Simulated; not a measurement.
# Wannier-function calculation of Na$_{2}$IF

- system: Na$_{2}$IF (4 atoms in the cell)
- method: maximally localised Wannier functions of r2SCAN bands, plane waves, PAW, no spin polarisation

The structure was built on a prototype by a generator; it need not be a known phase. The geometry comes from this level: r2SCAN. It belongs to a series of runs on one base structure; here: cation s and anion p, disentangled.

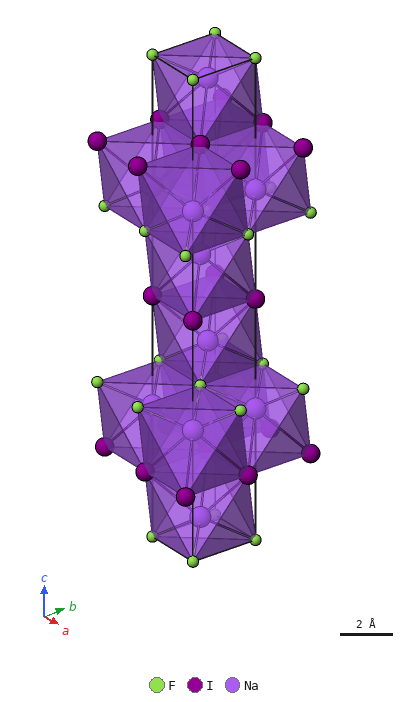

*The input geometry (polyhedral view of the cell 3 times as large as that of the calculation, set on its symmetry axes, seen slightly off an axis; polyhedra are completed across the faces of the cell). An atom can appear more than once, as a periodic image.*

### Key numbers

- outcome: converged
- space group (tolerance 0.01 Å): R-3m (166)
- electrons treated: 42
- free energy: −11320.0985 eV
- total spread of the Wannier functions: 12.803 Å²
- Fermi energy: 4.253 eV
- gap on the k-point mesh: 2.51 eV
- hardware: 4 threads of Arm Neoverse V2, 24 GiB of memory available, shared host
- wall time: 21 s (CPU time 76 s)
- peak memory: 0.86 GiB

### Notes

Spin-orbit coupling is left out, which matters for I.

### Input
```yaml
crystal:
  lattice:
    - [1.9984997355, 1.1538343603, 6.4127892864]
    - [-1.9984997355, 1.1538343603, 6.4127892864]
    - [0.0, -2.3076687206, 6.4127892864]
  atoms:
    - { symbol: F, position: [1.0, 0.0, 0.0] }
    - { symbol: I, position: [0.5, 0.5, 0.5] }
    - { symbol: Na, position: [0.2727987688, 0.2727987688, 0.2727987688] }
    - { symbol: Na, position: [0.7272012312, 0.7272012312, 0.7272012312] }
kpoints:
  mp_grid: { grid: [6, 6, 6] }
  band_path:
    path:
      - [[0.0, 0.0, 0.0], [0.5, 0.5, 0.5], [0.8117508339802, 0.1882491660198, 0.5]]
      - [[0.5, -0.1882491660198, 0.1882491660198], [0.5, 2.13794430402e-16, 2.286673265263e-16], [0.0, 0.0, 0.0], [0.3441245830099, -0.3441245830099, 1.150332763328e-17]]
      - [[0.6558754169901, -7.221561800807e-17, 0.3441245830099], [0.5, -2.799731217286e-16, 0.5], [0.0, 0.0, 0.0]]
    npoints: 10
hamiltonian:
  xc: r2scan
scf:
  occupations: { method: fixed }
  n_extra_bands: 8
output:
  forces: false
  stress: false
  eigenvalues: true
  wannier:
    kmesh: [6, 6, 6]
    projections:
      - { species: Na, l: s, shell: 3 }
      - { species: F, l: p, shell: 2 }
      - { species: I, l: p, shell: 5 }
    minimise: true
    write_hr: true
    conv_tol: 1.0e-08
    max_iter: 3000
    disentanglement: { window: [-5.75, 18.76], frozen_window: [-2.75, 7.56] }
  write_density: true
  write_potential: true
  elf: true
  volumetric_format: npy
```

### File wannier.win
```
! dft wannier90 interface
! projections by site (counted from 0) and shell: 2 3S, 3 3S, 0 2P, 1 5P
! states of the run's bands (counted from 1): 1-35
num_bands = 35
num_wann  = 8
num_iter  = 2000
conv_tol = 1e-8
conv_window = 5
dis_win_min = -5.75
dis_win_max = 18.76
dis_froz_min = -2.75
dis_froz_max = 7.56
dis_num_iter = 10000
guiding_centres = true
write_hr = true

begin unit_cell_cart
Ang
       1.9984997355291676       1.1538343602831602             6.4127892864
      -1.9984997355291676       1.1538343602831602             6.4127892864
                      0.0      -2.3076687205663204             6.4127892864
end unit_cell_cart

begin atoms_frac
F                        1.0                      0.0                      0.0
I                        0.5                      0.5                      0.5
Na              0.2727987688             0.2727987688             0.2727987688
Na              0.7272012312             0.7272012312             0.7272012312
end atoms_frac

mp_grid = 6 6 6
```

Command:
```bash
dft run input.yaml --threads 4 --pin off --max-ram 3686MiB --backend cpu --events-out ev --progress --plain --runs-dir out
```

### Output
```
basis.fft_grid_basis auto: the FFT boxes are laid along the combinations [[1, -1, 0], [0, 1, 0], [0, -1, 1]] of the cell's own vectors, 3.997, 6.815 and 3.997 Å long. The dense box has 30×50×30 points. Along the cell's own vectors, as sized, it would have 50×50×50, 2.78 times as many. Of the 12 symmetry operations that the crystal satisfies within crystal.symmetry.tolerance (time reversal apart; of a slab, those that keep its plane) the dense box along the cell's own vectors carries 12, and the one as laid loses 8 of those. basis.fft_grid_basis: typed keeps the cell's own vectors: state it where this run's energies or levels are differenced outside the engine with another run's, or held beside a run that keeps those vectors. Those combinations have planes normal to reciprocal vector 3, as the cell's own vectors have. Each planar average written beside output.write_density, output.write_potential has a row for each plane of the box: 30. The volumetric files lie along those combinations, not along the cell's own vectors: a cube or XSF file states them, and fields.json those of NumPy files.
scf.n_extra_bands = 8 over 21 filled bands (N_el = 42.0): the run solves 29 bands
Engine: dft, aarch64-unknown-linux-gnu
Pseudopotentials: kind: paw
Pseudopotential: F, paw, valence charge 7, recommended cutoff 500 eV (meta_gga), F.paw
Pseudopotential: I, paw, valence charge 17, recommended cutoff 500 eV (meta_gga), I.paw
Pseudopotential: Na, paw, valence charge 9, recommended cutoff 500 eV (meta_gga), Na.paw
Functional definition: r2SCAN
  parameter k0 = 0.174
  parameter k1 = 0.065
  parameter a1 = 4.9479
  exchange = r2scan_x(k0 = k0, k1 = k1, a1 = a1)
  correlation = r2scan_c
Crystal: 4 atoms, lattice volume = 88.725 Å³
Basis set: ecut = 500 eV, 2267 PW (Γ), FFT grids on a1−a2, a2, −a2+a3, exchange–correlation on 120×200×120 points (64 copies of the dense FFT grid, shifted against one another)
Bands: 29, of which v1, the nominal top of the filled ones, is band 21 counted from 1 (20 counted from 0)
Symmetry: 12 space group operations
Space group: R-3m (ITA 166), of the structure as read, at distance tolerance 4.5e-5 Å
k-points: 32 of 216
Non-local potential: F, projectors of the file, l = 0: 2, l = 1: 2, l = 2: 1
Non-local potential: I, projectors of the file, l = 0: 2, l = 1: 2, l = 2: 2, l = 3: 2
Non-local potential: Na, projectors of the file, l = 0: 3, l = 1: 2, l = 2: 1
PAW form: soft (Blöchl's): semilocal exchange-correlation on the pseudo side does not see the compensation charge
PAW frozen core: F, regenerated for the run's functional (the file was generated under x = pbe(κ = 0.804, μ = 0.2195149727645171), c = pbe(β = 0.06672455060314922))
PAW frozen core: I, regenerated for the run's functional (the file was generated under x = pbe(κ = 0.804, μ = 0.2195149727645171), c = pbe(β = 0.06672455060314922))
PAW frozen core: Na, regenerated for the run's functional (the file was generated under x = pbe(κ = 0.804, μ = 0.2195149727645171), c = pbe(β = 0.06672455060314922))
PAW one-centre angular grid: F, 302 points (default); XC on 160 Gauss nodes
PAW one-centre angular grid: I, 590 points (default); XC on 160 Gauss nodes
PAW one-centre angular grid: Na, 302 points (default); XC on 339 of its mesh's 2595 points in the sphere
Initial density: superposition of atomic densities (neutral atoms: chi_scale 0, normalization atom), corrected by the library's trained network
Initial wavefunctions: pseudopotential atomic-orbital guess
Functional: x = r2scan, c = r2scan; τ floored in thin density (d = 2e-4 eV/Å³)
SCF iter   1: F=—  HF=-11320.059167 eV  |F-HF|=—  |Δ(HF+E_count)|=         —  Δρ=7.54e-3  dr2=3.35e-2  dr2_τ=2.28e-2  ethr=1.77e-3  ⟨swp⟩=5.2  Hψ=3646  notcnv=0  defer=186
preconditioner: auto → Resta (q_TF=auto, 2.409 Å⁻¹)  ε∞=2.3  [insulator: Δε(μ)=2.538 eV  Ē_g=12.707 eV  n_scr=22 (ndim 8)  ℏωp=14.8 eV  f_vac=0.086  ε∞_Penn≈2.3]
SCF iter   2: F=—  HF=-11320.098058 eV  |F-HF|=—  |Δ(HF+E_count)|=   3.89e-2  Δρ=2.70e-3  dr2=2.90e-3  dr2_τ=8.69e-4  ethr=7.98e-5  ⟨swp⟩=3.0  Hψ=2007  notcnv=0  defer=191
SCF iter   3: F=—  HF=-11320.098459 eV  |F-HF|=—  |Δ(HF+E_count)|=   4.00e-4  Δρ=8.84e-4  dr2=6.54e-4  dr2_τ=7.54e-5  ethr=6.90e-6  ⟨swp⟩=2.0  Hψ=1347  notcnv=0  defer=192
SCF iter   4: F=—  HF=-11320.098521 eV  |F-HF|=—  |Δ(HF+E_count)|=   6.23e-5  Δρ=4.13e-4  dr2=7.31e-5  dr2_τ=1.10e-5  ethr=1.56e-6  ⟨swp⟩=2.0  Hψ=1158  notcnv=0  defer=192
SCF iter   5: F=—  HF=-11320.098537 eV  |F-HF|=—  |Δ(HF+E_count)|=   1.60e-5  Δρ=6.05e-5  dr2=2.12e-6  dr2_τ=2.85e-7  ethr=1.74e-7  ⟨swp⟩=2.0  Hψ=1126  notcnv=0  defer=185
SCF iter   6: F=—  HF=-11320.098539 eV  |F-HF|=—  |Δ(HF+E_count)|=   1.69e-6  Δρ=1.18e-5  dr2=1.19e-7  dr2_τ=3.23e-9  ethr=5.05e-9  ⟨swp⟩=2.1  Hψ=1314  notcnv=0  defer=187
SCF iter   7: F=-11320.098539 eV  HF=-11320.098539 eV  |F-HF|=1.42e-9  |Δ(HF+E_count)|=   8.70e-9  Δρ=3.22e-6  dr2=1.17e-8  dr2_τ=4.65e-10  ethr=2.38e-10  ⟨swp⟩=10.2  Hψ=4897  notcnv=0
SCF 1 converged in 7 iterations: F = -11320.098539 eV  dr2 = 1.17e-8
  greatest PAW one-centre occupation: 1.000 electrons in one spin orbital (limit 2), on the Na atom at site 3 (counted from 0), in its partial waves of l = 0
```

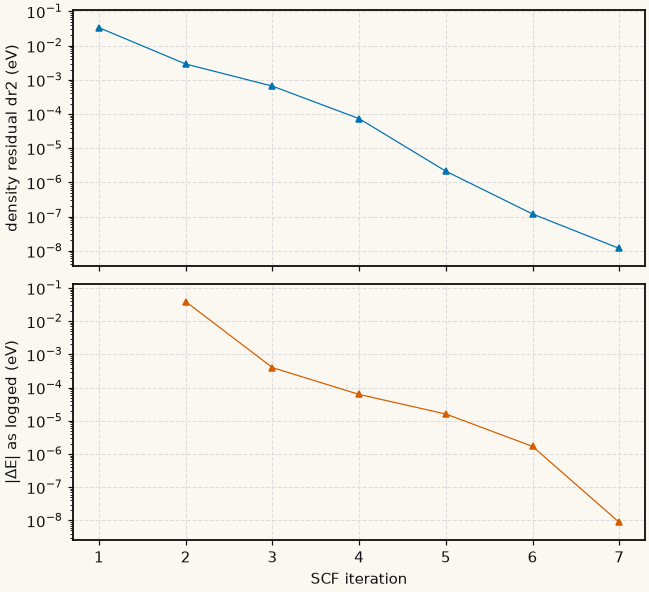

*Convergence of the self-consistent field: density residual dr2 and size of the energy change against the SCF iteration.*

The residual falls at every step.

```
NSCF: frozen V_eff on 73 k-points
NSCF: frozen V_eff on 35 k-points
the Wannier pass solved 35 of the 216 points of its mesh, and has the states at the others by symmetry: states obtained by the crystal's operations at points that were solved too leave a residual of 4.24e-13 eV (read by the count's bands and the next), within 8.33e-6 eV
NSCF: frozen V_eff on 35 k-points
the Wannier pass solved 35 of the 216 points of its mesh, and has the states at the others by symmetry: states obtained by the crystal's operations at points that were solved too leave a residual of 4.13e-13 eV (read by the count's bands and the next), within 8.33e-6 eV
NSCF: frozen V_eff on 35 k-points
the Wannier pass solved 35 of the 216 points of its mesh, and has the states at the others by symmetry: states obtained by the crystal's operations at points that were solved too leave a residual of 5.40e-13 eV (read by the count's bands and the next), within 8.33e-6 eV
SCF converged after 7 iterations
Free energy (F): -11320.098539 eV
Harris-Foulkes:  -11320.098539 eV  (|F-HF|=1.42e-9)
Internal energy: -11320.098539 eV  (E = F + TS)
E sigma→0 (E₀):  -11320.098539 eV
Fermi energy:    4.252592 eV
--- Per-component energies (eV) ---
  E_band       = -875.391635
  E_kinetic    = 639.874769
  E_local      = -4931.563435  (includes V_loc(G=0)·N_el)
  E_nonlocal   = 214.482364
  E_hartree    = 2073.860320
  E_xc         = -275.317416
  E_vxc        = -369.215750  (∫ρ·V_xc dr)
  E_paw        = -5577.732512  (= ΣΔE_a)
  E_vpaw       = -603.901366  (= ΣTr[D̂ρ^β])
  E_aug_tail   = 0.001005  (compensation charges beyond the density's cutoff)
  E_vtau       = 27.208844  (kinetic-family band-sum trace: ∫τ·v_τ [+ j·A + Jᵃ·Aᵃ] dr)
  E_ewald      = -3463.692760
  E_core_change = -0.010873  (= ΣΔE_core)
  E_smearing   = -0.000000  (= −TS)
  E_closure    = 0.000000  (closes the sum)
  Σ components = -11320.098539   (vs F -11320.098539, Δ=0.00e0)
--- Band table (eV; the first three rows and the last of 32) ---
  k-point 0: bands = ["-49.4108", "-49.4058", "-40.4049", "-40.3916", "-40.3916", "-40.3372", "-40.3372", "-19.9104", "-19.8190", "-19.8130", "-19.8130", "-19.7989", "-19.7989", "-18.9871", "-8.0960", "0.1346", "0.5011", "0.5011", "2.0933", "4.2526", "4.2526", "6.7578", "10.7380", "13.4276", "13.4276", "13.9436", "14.5673", "14.5673", "15.1420"]
  k-point 1: bands = ["-49.4104", "-49.4060", "-40.4047", "-40.3917", "-40.3916", "-40.3372", "-40.3368", "-19.9099", "-19.8285", "-19.8151", "-19.8131", "-19.8055", "-19.7985", "-18.9714", "-7.9570", "0.2507", "0.3780", "0.4815", "2.1220", "3.2068", "4.0265", "7.3193", "11.5488", "12.3890", "12.9129", "13.8942", "14.1445", "14.3993", "15.4066"]
  k-point 2: bands = ["-49.4094", "-49.4066", "-40.4043", "-40.3920", "-40.3917", "-40.3371", "-40.3359", "-19.9135", "-19.8458", "-19.8206", "-19.8190", "-19.8063", "-19.7982", "-18.9422", "-7.6485", "0.1492", "0.4428", "0.4881", "1.6734", "2.2197", "3.6308", "8.6045", "10.7114", "10.8591", "12.6296", "13.7761", "14.4774", "15.2915", "16.1302"]
  k-point 31: bands = ["-49.4108", "-49.4059", "-40.4049", "-40.3916", "-40.3916", "-40.3372", "-40.3372", "-19.9072", "-19.8229", "-19.8131", "-19.8131", "-19.7988", "-19.7988", "-18.9864", "-8.0978", "0.5032", "0.5032", "0.5342", "1.3514", "4.2430", "4.2430", "8.4816", "10.1998", "11.0339", "13.4813", "13.4813", "15.1533", "15.3936", "15.3936"]
Wannier search: line search 1 of at most 3000: gauge-dependent spread (as the search counts it) 20.4443918 Å², largest recent change 3.6e-1 Å² and fall left 8.3e0 Å² against conv_tol 1.0e-8 Å², 0 stops escaped
WARN: [file] 92 periodic images of 92 elements of H(R) lie 4.88e-4 to 1.95e-3 Å beyond their element's nearest image, near the 9.77e-4 Å window within which an element is shared among its images; whether they share it moves the interpolated H(k) by 1.5e-3 eV (Frobenius norm, root mean square over the Brillouin zone); at the model's own mesh points H(k) does not change
```

### File rho_z.tsv
```
# z_ang	rho[e/angstrom^3]
# format = dft-planar-average/11
# lattice	1.998499736	1.153834360	6.412789286
# lattice	-1.998499736	1.153834360	6.412789286
# lattice	0.000000000	-2.307668721	6.412789286
# sites	4
# site	9	1.998499736	1.153834360	6.412789286
# site	53	0.000000000	0.000000000	9.619183930
# site	11	0.000000000	0.000000000	5.248203066
# site	11	0.000000000	0.000000000	13.990164793
0.000000	3.818344e-1
0.227179	3.640760e-1
0.454358	3.204686e-1
0.681537	2.802260e-1
0.908715	2.801747e-1
1.135894	3.364146e-1
1.363073	4.297731e-1
1.590252	5.209635e-1
1.817431	5.745648e-1
2.044610	5.790223e-1
2.271788	5.552175e-1
2.498967	5.390335e-1
2.726146	5.535668e-1
2.953325	5.971291e-1
3.180504	6.456150e-1
3.407683	6.668653e-1
3.634861	6.456150e-1
3.862040	5.971291e-1
4.089219	5.535668e-1
4.316398	5.390335e-1
4.543577	5.552175e-1
4.770756	5.790223e-1
4.997934	5.745648e-1
5.225113	5.209635e-1
5.452292	4.297731e-1
5.679471	3.364146e-1
5.906650	2.801747e-1
6.133829	2.802260e-1
6.361007	3.204686e-1
6.588186	3.640760e-1
```

### File wannier.spreads.toml
```
omega_i_ang2 = 12.637124115298661
omega_d_ang2 = 0.018647431865221796
omega_od_ang2 = 0.1474473265027478
omega_total_ang2 = 12.803218873666632
least_projectability = 0.003231864871915948
b_vectors_match_mmn = true
n_iter = 50
converged = true
rejected_fitted_steps = 2
dis_converged = true
dis_n_iter = 3667
dis_n_moved = 0
dis_level_miss = 0.0016096708464778053

[[wannier]]
r = [1.996423590538995, 1.1640403738030973, 6.4165279356199685]
spread = 0.5651964795626938

[[wannier]]
r = [2.0085126353061584, 1.157240874537621, 6.409052447755801]
spread = 0.5652912339109406

[[wannier]]
r = [1.9996001257723457, 1.155719454419238, 6.4127851788098855]
spread = 0.5964012930067213

[[wannier]]
r = [-0.028267401341744797, -0.04863192720079191, 9.61128980163053]
spread = 2.0524921253551867

[[wannier]]
r = [-0.0007968606560114982, -0.0048845008214614734, 9.626081381668211]
spread = 2.1263750895221563

[[wannier]]
r = [-0.0018642152812678896, 0.000503347683261718, 9.620177649420746]
spread = 2.1268443977958356

[[wannier]]
r = [-1.7529105101772604, -0.8432945369964837, 5.699248049136474]
spread = 2.385055200958213

[[wannier]]
r = [0.1485973300640385, -1.9419677803889446, 13.53925330680508]
spread = 2.3855630535549324

[[curvature_check]]
after_line_search = 39
omega_tilde_before_ang2 = 0.1661496131646681
krylov_steps = 20
lowest_ritz_value_ang2 = -0.0002266359050815759
residual_ang2 = 1.0561571253376928e-12
settled = true
first_negative_step = 9
curvature_along_ang2 = -0.0002266359050815757
angle_rad = 0.5075010496142542
omega_tilde_after_ang2 = 0.16611492700667904
outcome = "escaped"

[[curvature_check]]
after_line_search = 50
omega_tilde_before_ang2 = 0.1660947583679696
krylov_steps = 21
lowest_ritz_value_ang2 = 0.0012139767928347484
residual_ang2 = 6.796610700441034e-13
settled = true
outcome = "no-negative-curvature"
```

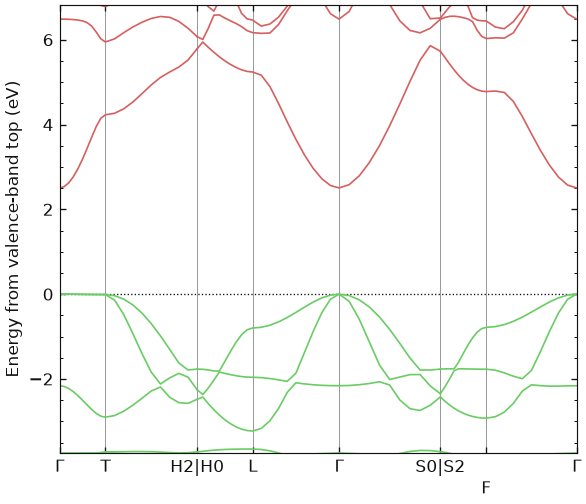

*Band structure along Γ–T–H2|H0–L–Γ–S0|S2–F–Γ, with energies from the valence-band top.*

There is a gap of 2.51 eV on this path, direct, at Γ.

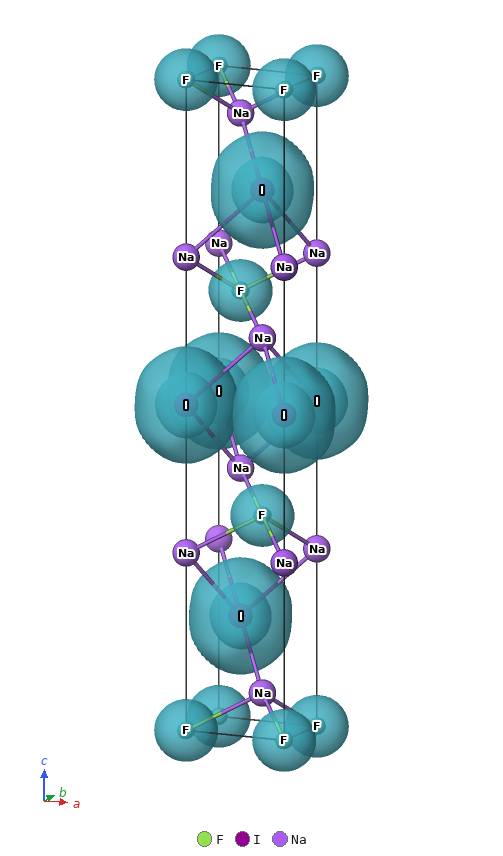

*Isosurface of the ELF at 0.65 (cyan), seen slightly off an axis. Core shells and regions of very low density are left out. Sticks mark near contacts. The outline is the cell set on symmetry axes.*

Values along the shortest contacts: Na–F (2.58 Å): the ELF is about 0.05 at the midpoint (a closed-shell, largely ionic contact). Na–I (3.08 Å): the ELF is about 0.70 at the midpoint (two separate closed shells). In a PAW calculation such maps are meaningful between the atoms, not at the nuclei.

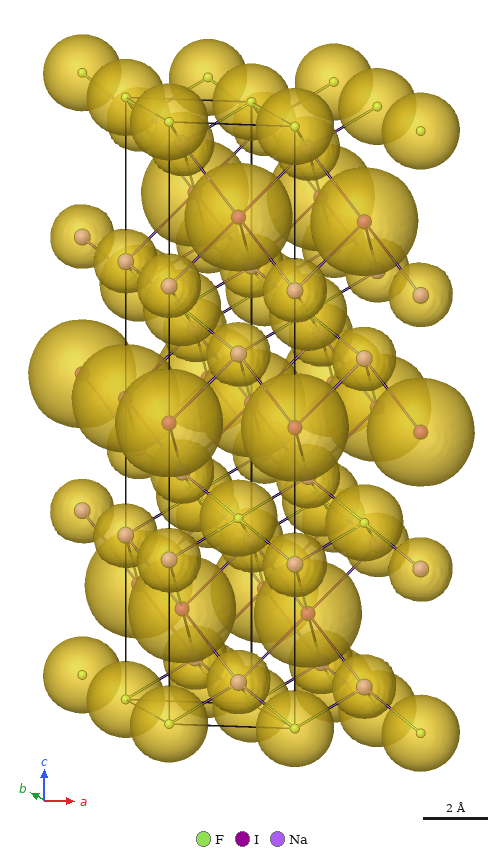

*Isosurface of the valence charge density (pseudo) at 0.1 e/Å³ (yellow), seen slightly off an axis. Sticks mark near contacts. The outline is the cell set on symmetry axes.*

At this value the density breaks into separate islands; it holds about 95 % of the electrons treated as valence (semicore included). It is pinched off along the Na–F (2.58 Å) and Na–I (3.08 Å) contacts. On the grid the lowest density along these lines, outside the cores, is 0.06 e/Å³ (Na–F, 2.58 Å) and 0.08 e/Å³ (Na–I, 3.08 Å).
